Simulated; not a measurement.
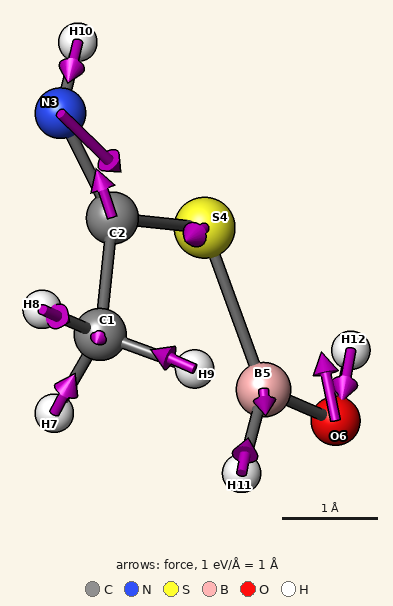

Starting geometry of C$_{2}$H$_{6}$BNOS with the computed forces as purple arrows. A ball-and-stick model, seen from a free direction.

The start comes from PBE-D4/def2-SVP.

Method: RKS PBE0-D4/def2-TZVP.

The input:
```yaml
crystal:
  periodic: [false, false, false]
  atoms:
    - {symbol: C, position_ang: [-1.123106, -0.918456, 0.690794]}
    - {symbol: C, position_ang: [0.259140, -1.189658, 0.171450]}
    - {symbol: N, position_ang: [0.773857, -2.355426, 0.231676]}
    - {symbol: S, position_ang: [1.213411, 0.188396, -0.567387]}
    - {symbol: B, position_ang: [0.218288, 1.716060, -0.477229]}
    - {symbol: O, position_ang: [0.713111, 2.883571, -0.970656]}
    - {symbol: H, position_ang: [-1.107767, -0.153795, 1.492763]}
    - {symbol: H, position_ang: [-1.530127, -1.866517, 1.087799]}
    - {symbol: H, position_ang: [-1.783916, -0.535438, -0.112347]}
    - {symbol: H, position_ang: [1.727571, -2.378598, -0.168248]}
    - {symbol: H, position_ang: [-0.891055, 1.747743, 0.009951]}
    - {symbol: H, position_ang: [1.607594, 2.807117, -1.354568]}
basis:
  gaussian: {orbitals: def2-TZVP}
hamiltonian: {xc: pbe0, dispersion: d4}
relax: {f_tol: 0.005, max_steps: 150}
```

Launched with:
```bash
dft run in.yaml --threads 4 --pin off --events-out ev --progress --plain --max-ram 10444MiB
```

> Is this structure relaxed? If not, where do the atoms go?

It isn't relaxed: the largest force vector, on N3, is 1.16 eV/Å. The final displacements follow the starting forces only in part (cosine between the two patterns 0.55). The energy falls by 5.68 kJ/mol in 7 geometry steps. The largest force component goes from 1.1 to 0.0042 eV/Å. The largest moves after the best rigid fit, 0.037 Å, are those of N3, O6 and H11. By element the largest moves are H 0.037 Å, N 0.037 Å, O 0.037 Å, B 0.027 Å, C 0.023 Å, S 0.016 Å. Near-neighbour distances that change, for instance: C2–S4 1.832 → 1.797 Å, B5–H11 1.212 → 1.190 Å, C1–H7 1.108 → 1.092 Å, N3–H10 1.034 → 1.019 Å. Cost: 38 s on 4 threads of Arm Neoverse V1, on a shared host.
